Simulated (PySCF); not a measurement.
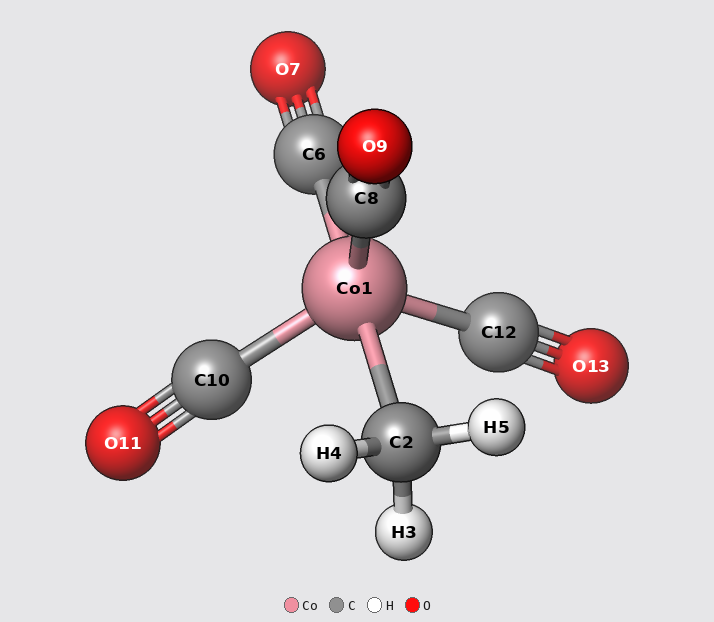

Charge 0, singlet. The geometry was computed by an optimisation with PBE0-D3(BJ)/def2-SVP. No frequency run is at hand to confirm it as a minimum. Electric field gradients from the ground-state density, PBE/pcJ-1 (pcSseg-1 on Co) (PySCF 2.14.0), non-relativistic apart from any core potentials.

Give the largest field-gradient component, the quadrupole coupling constant and the asymmetry for 59Co at Co1 (Q = 420 mb), 17O at O7 (Q = −25.6 mb), 17O at O9 (Q = −25.6 mb), 17O at O11 (Q = −25.6 mb), 17O at O13 (Q = −25.6 mb), 2H at H3 (Q = 2.86 mb), 2H at H4 (Q = 2.86 mb).

```tsv
atom	V_zz (a.u.)	e²qQ/h (MHz)	η
Co1	1.288	127.1	0.01
O7	−0.223	1.34	0.02
O9	−0.244	1.47	0.78
O11	−0.244	1.47	0.76
O13	−0.244	1.47	0.76
H3	0.289	0.195	0.00
H4	0.290	0.195	0.00
```

Cost: the PBE/pcJ-1 Co:pcSseg-1 indirect spin-spin coupling run behind this (13 atoms in its input) took 9.2 min of wall time on one thread of Intel Xeon at 2.5 GHz, with a peak memory of 1.5 GiB. The host was shared with other jobs.
